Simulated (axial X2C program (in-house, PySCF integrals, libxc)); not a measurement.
RfB: relativistic diatomic calculation

System: RfB, single determinant with Ω = 3/2.
Method: HF, two-component X2C with atomic mean-field Coulomb and Gaunt terms, Rf dyall-cv3z, B dyall-v3z (cores contracted) (axial X2C program (in-house, PySCF integrals, libxc)).

### Input
```
{"zs": [104, 5], "q": 0, "bas": ["dyall-cv3z", "dyall-v3z"], "levels": ["PBE0", "HF", "PBE"], "cc": true, "r0": 2.42, "thr": -1.0, "nmax": 90, "npts": 10, "nst": 2, "ntry": 6}
```

The line is the task of a batch: nuclear charges, charge, bases, the levels to run, a first guess of the distance and further settings. This report covers HF with spin-orbit coupling. The log is that of the reference distance 2.181 Å.

Hardware: 1 thread of Arm Neoverse V1, 24 GiB of memory available, shared host.

Launched within a batch (the task file carries these settings):
```bash
python <driver script> task.json out
```

### Output
```
two-component X2C + atomic mean field  HF
basis functions 264  fitting functions 1228  grid points 5078
iter        total energy     max residual
   1     -38652.388295023     1.56e+00
   2     -38652.442029447     9.64e-03
   3     -38652.445016432     5.71e-03
   4     -38652.446136026     3.27e-03
   5     -38652.447105298     2.49e-03
   6     -38652.448322413     1.66e-03
   7     -38652.448973539     1.40e-03
   8     -38652.449460844     1.26e-03
   9     -38652.450062872     1.21e-03
  10     -38652.450741038     1.06e-03
  11     -38652.451634139     4.83e-04
  12     -38652.451717344     3.44e-04
  13     -38652.451766423     2.68e-04
  14     -38652.451757443     2.34e-04
  15     -38652.451780002     1.16e-04
  16     -38652.451781451     9.32e-05
  17     -38652.451782167     7.42e-05
  18     -38652.451782728     5.59e-05
  19     -38652.451783086     2.64e-05
  20     -38652.451783255     1.24e-05
  21     -38652.451783279     5.61e-06
  22     -38652.451783282     3.33e-06
  23     -38652.451783283     1.63e-06
converged
one-electron -52423.54550249  Coulomb 14303.24793323  exact exchange -610.77240790  xc functional 0.00000000  nuclear repulsion 126.16788156  atomic mean-field constant -47.54968768
correlated 7  virtual 323  natural virtual 90  E(MP2) -0.119012766  MP2 remainder -0.004904864
iter   CCSD correlation   residual
   1     -0.128280447   1.35e-01
   2     -0.136324079   7.65e-02
   3     -0.139338087   4.61e-02
   4     -0.141740000   2.98e-02
   5     -0.142720000   1.44e-02
   6     -0.142966893   6.58e-03
   7     -0.143060791   3.29e-03
   8     -0.143034370   1.49e-03
   9     -0.143031026   7.64e-04
  10     -0.143031579   4.36e-04
  11     -0.143035576   2.79e-04
  12     -0.143036711   1.59e-04
  13     -0.143038432   9.59e-05
  14     -0.143039911   5.51e-05
  15     -0.143041364   3.31e-05
  16     -0.143042212   1.96e-05
  17     -0.143042431   1.02e-05
  18     -0.143042442   5.49e-06
(T) -0.009274947479490805  T1 0.1125  D1 0.2417  max T2 0.083
```

### The points of the curve

```tsv
R (Å)	E (hartree)	dipole (D; origin at the first atom, positive when the second is positive)	highest filled (eV)	lowest empty (eV)
1.897	−38652.415222	−2.99	−6.97	0.45
1.985	−38652.435810	−3.33	−7.11	0.43
2.050	−38652.445076	−3.57	−7.21	0.41
2.116	−38652.450130	−3.79	−7.32	0.38
2.181	−38652.451783	−4.00	−7.42	0.34
2.257	−38652.450370	−4.22	−7.35	0.30
2.334	−38652.446251	−4.40	−7.13	0.27
2.432	−38652.438263	−4.56	−6.88	0.22
2.552	−38652.426211	−4.59	−6.62	0.12
```

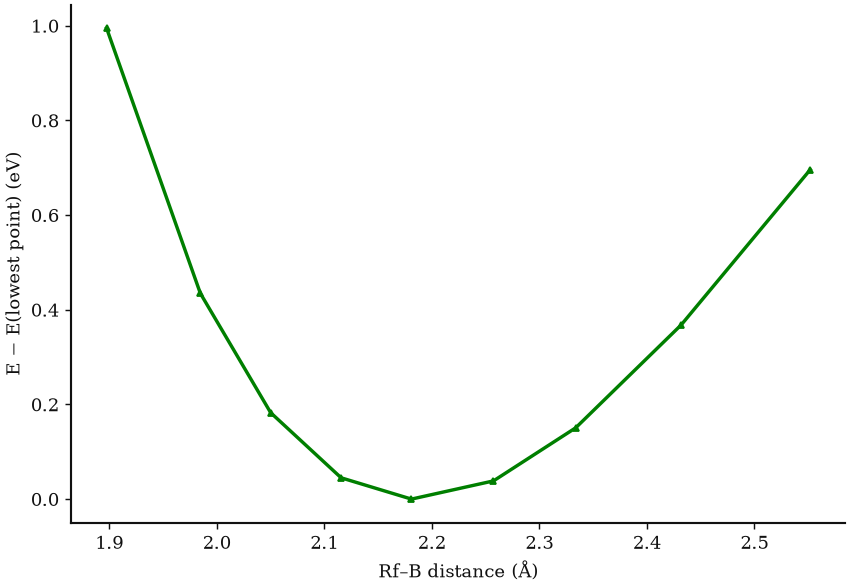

Energy at 9 bond lengths, for one set of occupations held fixed; the line joins the points. A polynomial of degree 6 through 9 points gives rₑ = 2.186 Å, ωₑ = 654.8 cm⁻¹, ωₑxₑ = 2.9 cm⁻¹ and Bₑ = 0.3336 cm⁻¹. The minimum lies 2.09 eV below Rf + B, each computed as one determinant at the same level.

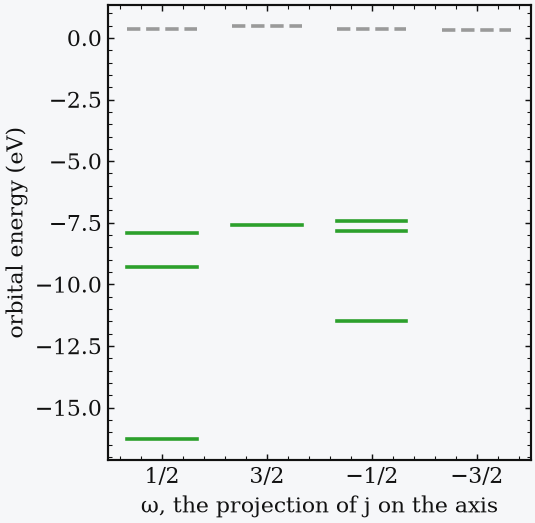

Orbital energies near the frontier at 2.18 Å, filled (solid) and empty (dashed). The highest filled spinor (−1/2; 37 % Rf p, 37 % Rf s) lies at −7.42 eV, the lowest empty one (−3/2; 49 % Rf p, 49 % Rf d) at 0.34 eV.

### Summary

- outcome: converged
- bond length rₑ: 2.186 Å
- ωₑ: 654.8 cm⁻¹
- energy at the minimum: −38652.45179 hartree
- depth below the fragments: 2.09 eV
- wall time: 21 s

### Remarks

Hartree–Fock lacks correlation, so it usually binds too weakly. To bear in mind: 9 of the 10 points asked for were kept.
